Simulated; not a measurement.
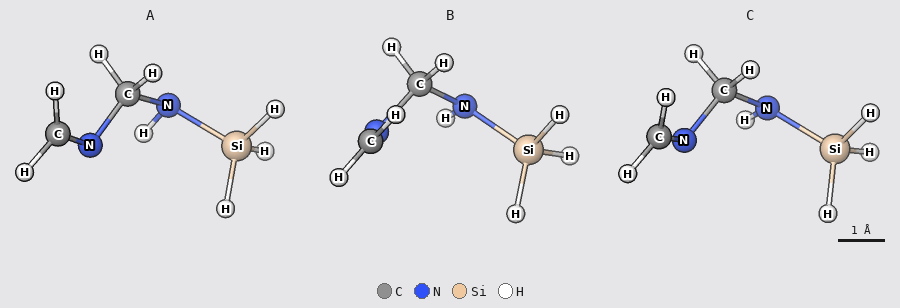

3 geometries from one relaxation of C₂H₈N₂Si (coarse preliminary run), in shuffled order. Style: ball-and-stick. Shown from a free direction.

The start comes from a force field.

Computed with RKS PBE-D4/def2-SVP. Set-up: force threshold 0.03 eV/Å; at most 200 steps.

Order the frames from highest to lowest energy.

A, C, B. They are steps 0, 8, 19, at +0.572 eV, +0.043 eV relative to the last. An H atom moves most after the best rigid fit: 1.07 Å. Largest moves by element: H 1.07 Å, N 0.45 Å, C 0.37 Å, Si 0.30 Å. Some distances before and after: C–H 1.177 → 1.109 Å, H–Si 1.439 → 1.504 Å, C–N 1.425 → 1.463 Å, C–N 1.245 → 1.274 Å. Bond angles that change, for instance: Si–N–H 102.2° → 115.9°, C–N–H 103.7° → 112.3°, H–C–H 100.0° → 107.1°. Among other motions, groups turn about C–N by about 50°. The energy falls by 0.572 eV in 17 accepted moves (19 points after the start). The largest force component goes from 3.6 to 0.03 eV/Å. The line search rejected the trial steps at points 6, 11 of the run, counted from 0.

Cost: the run behind this (13 atoms in its input) needed 27 s on 4 threads of Arm Neoverse V1. The command was `dft run in.yaml --threads 4 --pin off --events-out ev --progress --plain --max-ram 10444MiB`. The host was shared with other jobs. The program was a development build.
